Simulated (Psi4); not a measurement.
SiH$_{2}$Cl$_{2}$: excited-state calculation

The run: excited-state calculation of SiH$_{2}$Cl$_{2}$, SMILES Cl[SiH2]Cl. Method and program: TDA (BHLYP)/def2-TZVP, RKS (Psi4 1.11).

The geometry comes from this level: PBE0-D4/def2-TZVP.

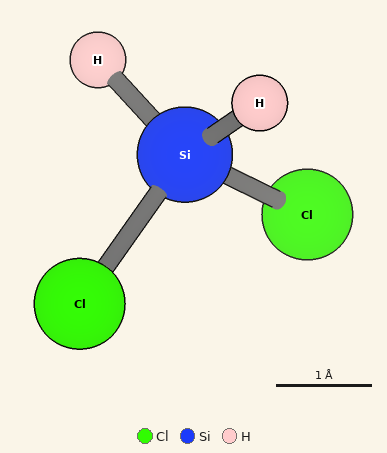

The structure (ball-and-stick view, seen at a tilt). Bond lengths as drawn: Cl–Si 2.04 Å and H–Si 1.48 Å.

**Input file (input.in)**
```python
memory 1.6 GB

molecule {
  Cl    -1.036100    -0.393400     1.609300
  Si     0.136800    -0.071700    -0.028900
  Cl    -0.799200     1.196800    -1.324000
  H      0.352000    -1.362200    -0.711200
  H      1.396500     0.556600     0.413400
  symmetry c1
}

set basis def2-TZVP
set puream true
set scf_type pk
set dft_radial_points 99
set dft_spherical_points 590
set save_jk true

from psi4.driver.procrouting.response.scf_response import tdscf_excitations
E, wfn = energy("bhhlyp", return_wfn=True)
states = tdscf_excitations(wfn, states=2, tda=True)
```

Run on 1 thread of AMD EPYC (Zen 3), 64 GiB of memory available, shared host.

Launch command:
```bash
psi4 -n 1 input.in input.out
```

**The program's output**
```
Psi4 1.11 release

   => Loading Basis Set <=

    Name: DEF2-TZVP
    Role: ORBITAL
    Keyword: BASIS

         ---------------------------------------------------------
                                   SCF
                              RKS Reference
                        1 Threads,   1525 MiB Core
         ---------------------------------------------------------

  ==> Geometry <==

    Molecular point group: c1
    Full point group: C1

    Geometry (in Angstrom), charge = 0, multiplicity = 1:

       Center              X                  Y                   Z               Mass
    ------------   -----------------  -----------------  -----------------  -----------------
         CL          -0.449802147562    -0.646337610799     1.520558629271    34.968852682000
         SI           0.723097852438    -0.324637610799    -0.117641370729    27.976926534650
         CL          -0.212902147562     0.943862389201    -1.412741370729    34.968852682000
         H            0.938297852438    -1.615137610799    -0.799941370729     1.007825032230
         H            1.982797852438     0.303662389201     0.324658629271     1.007825032230

  Running in c1 symmetry.

  Rotational constants: A =      0.47199  B =      0.08485  C =      0.07384 [cm^-1]
  Rotational constants: A =  14149.76769  B =   2543.71561  C =   2213.57312 [MHz]
  Nuclear repulsion =  191.963420987880852

  Charge       = 0
  Multiplicity = 1
  Electrons    = 50
  Nalpha       = 25
  Nbeta        = 25

  ==> Algorithm <==

  SCF Algorithm Type is PK.
  DIIS enabled.
  MOM disabled.
  Fractional occupation disabled.
  Guess Type is SAD.
  Energy threshold   = 1.00e-06
  Density threshold  = 1.00e-06
  Integral threshold = 1.00e-12

  ==> Primary Basis <==

  Basis Set: DEF2-TZVP
    Blend: DEF2-TZVP
    Number of shells: 47
    Number of basis functions: 123
    Number of Cartesian functions: 138
    Spherical Harmonics?: true
    Max angular momentum: 3

  ==> DFT Potential <==

   => LibXC <=

    Version 7.1.2

   => Composite Functional: BHANDHLYP <=

    BHandHLYP Hyb-GGA Exchange-Correlation Functional

    Defined through Gaussian implementation.

    Deriv               =              1
    GGA                 =           TRUE
    Meta                =          FALSE

    Exchange Hybrid     =           TRUE
    MP2 Hybrid          =          FALSE

   => Exchange Functionals <=

    0.5000         Becke 88

   => Exact (HF) Exchange <=

    0.5000               HF

   => Correlation Functionals <=

    1.0000   Lee, Yang & Parr

   => LibXC Density Thresholds  <==

    XC_HYB_GGA_XC_BHANDHLYP:  1.00E-15

   => Molecular Quadrature <=

    Radial Scheme          =       TREUTLER
    Pruning Scheme         =           NONE
    Nuclear Scheme         =       TREUTLER

    Blocking Scheme        =         OCTREE
    BS radius alpha        =              1
    Pruning alpha          =              1
    Radial Points          =             99
    Spherical Points       =            590
    Total Points           =         276523
    Total Blocks           =           2080
    Max Points             =            256
    Max Functions          =            116
    Weights Tolerance      =       1.00E-15

  ==> Integral Setup <==

  Using in-core PK algorithm.
   Calculation information:
      Number of atoms:                   5
      Number of AO shells:              47
      Number of primitives:             93
      Number of atomic orbitals:       138
      Number of basis functions:       123

      Integral cutoff                 1.00e-12
      Number of threads:                 1

  Performing in-core PK
  Using 58163502 doubles for integral storage.
  We computed 536253 shell quartets total.
  Whereas there are 636756 unique shell quartets.

  ==> DiskJK: Disk-Based J/K Matrices <==

    J tasked:                  Yes
    K tasked:                  Yes
    wK tasked:                  No
    Memory [MiB]:             1029
    Schwarz Cutoff:          1E-12

  Cached 14.3% of DFT collocation blocks in 0.103 [GiB].

  Minimum eigenvalue in the overlap matrix is 5.2568819099E-03.
  Reciprocal condition number of the overlap matrix is 1.1183957990E-03.
    Using symmetric orthogonalization.

  ==> Pre-Iterations <==

  SCF Guess: Superposition of Atomic Densities via on-the-fly atomic UHF (no occupation information).

   -------------------------
    Irrep   Nso     Nmo
   -------------------------
     A        123     123
   -------------------------
    Total     123     123
   -------------------------

  ==> Iterations <==

                        Total Energy        Delta E     RMS |[F,P]|

   @RKS iter SAD: -1211.01439889296557   -1.21101e+03   0.00000e+00
   @RKS iter   1: -1211.20149047894756   -1.87092e-01   2.99788e-03 DIIS/ADIIS
   @RKS iter   2: -1211.22294396811208   -2.14535e-02   1.51675e-03 DIIS/ADIIS
   @RKS iter   3: -1211.23144710488737   -8.50314e-03   1.41619e-04 DIIS/ADIIS
   @RKS iter   4: -1211.23158412231737   -1.37017e-04   3.56517e-05 DIIS
   @RKS iter   5: -1211.23159414808470   -1.00258e-05   1.30338e-05 DIIS
   @RKS iter   6: -1211.23159551969661   -1.37161e-06   2.33951e-06 DIIS
   @RKS iter   7: -1211.23159557558233   -5.58857e-08   6.32410e-07 DIIS
  Energy and wave function converged.

  ==> Post-Iterations <==

   Electrons on quadrature grid:
      Ntotal   =   49.9999992536 ; deviation = -7.464e-07

    Orbital Energies [Eh]
    ---------------------

    Doubly Occupied:

       1A   -102.801017     2A   -102.801010     3A    -67.217023
       4A     -9.889934     5A     -9.889926     6A     -7.538870
       7A     -7.538862     8A     -7.535511     9A     -7.535504
      10A     -7.535347    11A     -7.535339    12A     -5.676909
      13A     -3.942257    14A     -3.940904    15A     -3.939013
      16A     -0.966637    17A     -0.941323    18A     -0.628651
      19A     -0.479653    20A     -0.477552    21A     -0.476805
      22A     -0.407966    23A     -0.405117    24A     -0.392531
      25A     -0.381003

    Virtual:

      26A      0.038508    27A      0.039000    28A      0.071949
      29A      0.097142    30A      0.172859    31A      0.178792
      32A      0.191374    33A      0.196937    34A      0.221186
      35A      0.243682    36A      0.252003    37A      0.286846
      38A      0.322302    39A      0.368036    40A      0.392451
      41A      0.409193    42A      0.413344    43A      0.414930
      44A      0.447792    45A      0.459603    46A      0.493283
      47A      0.493367    48A      0.574581    49A      0.586781
      50A      0.631403    51A      0.637897    52A      0.659768
      53A      0.664117    54A      0.689789    55A      0.694116
      56A      0.762416    57A      0.982604    58A      1.000174
      59A      1.003529    60A      1.016103    61A      1.068147
      62A      1.073339    63A      1.098246    64A      1.158398
      65A      1.200104    66A      1.259484    67A      1.285716
      68A      1.292547    69A      1.322133    70A      1.371599
      71A      1.400230    72A      1.524791    73A      1.621577
      74A      1.814286    75A      1.824189    76A      1.870547
      77A      1.871332    78A      1.880398    79A      1.890670
      80A      1.920914    81A      1.936405    82A      1.955550
      83A      1.997455    84A      2.043386    85A      2.069987
      86A      2.074835    87A      2.092584    88A      2.178368
      89A      2.181931    90A      2.182374    91A      2.195899
      92A      2.236233    93A      2.243744    94A      2.296594
      95A      2.305065    96A      2.305977    97A      2.314876
      98A      2.344805    99A      2.354753   100A      2.365433
     101A      2.414620   102A      2.436055   103A      2.454887
     104A      2.571934   105A      2.591547   106A      2.684306
     107A      2.692461   108A      2.720631   109A      2.931866
     110A      2.966612   111A      3.063948   112A      6.308353
     113A      6.356403   114A      6.438681   115A     10.642727
     116A     10.963876   117A     10.979636   118A     10.994758
     119A     11.023808   120A     11.318221   121A     11.619800
     122A     24.970050   123A     25.209399

    Final Occupation by Irrep:
              A
    DOCC [    25 ]
    NA   [    25 ]
    NB   [    25 ]

  @RKS Final Energy: -1211.23159557558233

   => Energetics <=

    Nuclear Repulsion Energy =            191.9634209878808520
    One-Electron Energy =               -2055.9579267384333434
    Two-Electron Energy =                 692.9076467420838981
    DFT Exchange-Correlation Energy =     -40.1447365671137462
    Empirical Dispersion Energy =           0.0000000000000000
    VV10 Nonlocal Energy =                  0.0000000000000000
    Total Energy =                      -1211.2315955755823325

Computation Completed

Properties will be evaluated at   0.000000,   0.000000,   0.000000 [a0]

Properties computed using the SCF density matrix

 Multipole Moments:

 ------------------------------------------------------------------------------------
     Multipole            Electronic (a.u.)      Nuclear  (a.u.)        Total (a.u.)
 ------------------------------------------------------------------------------------

 L = 1.  Multiply by 2.5417464519 to convert [e a0] to [Debye]
 Dipole X            :         -2.9196774            3.3608640            0.4411865
 Dipole Y            :          1.3109127           -1.5089095           -0.1979968
 Dipole Z            :          0.4749638           -0.5468273           -0.0718635
 Magnitude           :                                                    0.4888892

 ------------------------------------------------------------------------------------

	total time  =         18 seconds =       0.30 minutes

******************************************************************************************
**********                               WARNING                                **********
**********       The names of excited state variables changed between 1.5       **********
**********     and 1.6. For a quick solution, remove the symmetry specifier     **********
**********   from the variable name. For full details, see 'Notes on Psivars'   **********
**********                        in the documentation.                         **********
******************************************************************************************

         ---------------------------------------------------------
                         TDSCF excitation energies
         ---------------------------------------------------------

  ==> Options <==

     Residual threshold  : 1.0000e-04
     Initial guess       : denominators
     Reference           : RHF
     Solver type         : TDA (Davidson)

  ==> Requested Excitations <==

      2 singlet states with A symmetry

  ==> Seeking the lowest 2 singlet states with A symmetry

                         Generalized Davidson Solver

  ==> Options <==

    Max number of iterations        = 60
    Eigenvector tolerance           = 1.0000e-04
    Max number of expansion vectors = 400

  => Iterations <=
                           Max[D[value]]     Max[|R|]   # vectors
  DavidsonSolver iter   1:   3.10203e-01  5.27187e-02      8
  DavidsonSolver iter   2:   6.58916e-03  2.07854e-02     10
  DavidsonSolver iter   3:   5.77359e-04  6.41353e-03     12
  DavidsonSolver iter   4:   9.16735e-05  1.83073e-03     14
  DavidsonSolver iter   5:   6.12155e-06  8.14106e-04     16
  DavidsonSolver iter   6:   7.79479e-07  1.98960e-04     18
  DavidsonSolver iter   7:   4.28030e-08  5.64200e-05     20      Converged

******************************************************************************************
**********                               WARNING                                **********
**********  Length-gauge rotatory strengths are **NOT** gauge-origin invariant  **********
******************************************************************************************

                                    Excitation Energy         Total Energy        Oscillator Strength             Rotatory Strength
     #   Sym: GS->ES (Trans)        au              eV              au          au (length)    au (velocity)    au (length)    au (velocity)
    ---- -------------------- --------------- --------------- --------------- --------------- --------------- --------------- ---------------
     1        A->A (1 A)       0.29913         8.13962        -1210.93247      0.0107          0.0284         -0.0000         -0.0000
     2        A->A (1 A)       0.30294         8.24335        -1210.92866      0.0000          0.0000          0.0000         -0.0000

Contributing excitations
Only contributions with abs(coeff) > 1.00e-01 will be printed:

Excited State    1 (1 A):   0.29913 au   152.32 nm f = 0.0107
  Sums of squares: Xssq =  1.000000e+00
     23a  ->  27a     0.107899 ( 1.164%)
     25a  ->  26a     0.978772 (95.800%)

Excited State    2 (1 A):   0.30294 au   150.41 nm f = 0.0000
  Sums of squares: Xssq =  1.000000e+00
     23a  ->  26a    -0.194284 ( 3.775%)
     25a  ->  27a    -0.959936 (92.148%)

******************************************************************************************
**********                               WARNING                                **********
**********       The names of excited state variables changed between 1.5       **********
**********     and 1.6. For a quick solution, remove the symmetry specifier     **********
**********   from the variable name. For full details, see 'Notes on Psivars'   **********
**********                        in the documentation.                         **********
******************************************************************************************

    Psi4 run time: 0:01:00.18
```

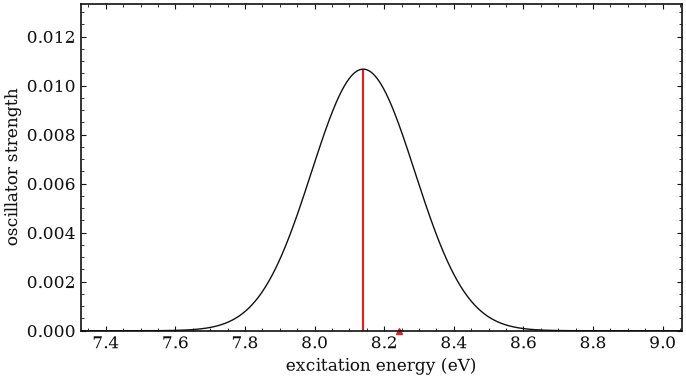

Computed excitations as sticks (degenerate states added up, dark ones marked on the axis), with a Gaussian envelope of 0.35 eV full width at half maximum, scaled to the tallest. Of the 2 states the lowest lies at 8.14 eV (f = 0.011); the strongest line is at 8.14 eV, or 152 nm (f = 0.011).

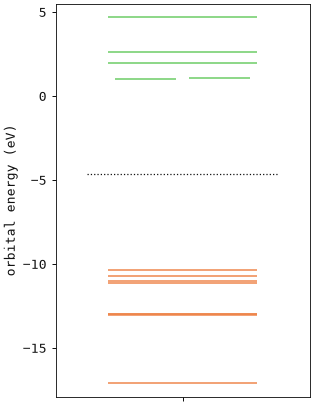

Orbital energies near the frontier; the dotted line parts filled from empty levels, and levels within 0.02 eV of each other stand side by side. Highest filled −10.37 eV, lowest empty 1.05 eV, 11.42 eV apart.

**Summary**

```tsv
quantity	value
outcome	converged
total energy	−1211.231596 hartree
basis functions	123
HOMO	−10.37 eV
LUMO	1.05 eV
dipole moment	1.24 D
lowest excitation	8.14 eV
wall time	63 s
peak memory	0.77 GiB
```
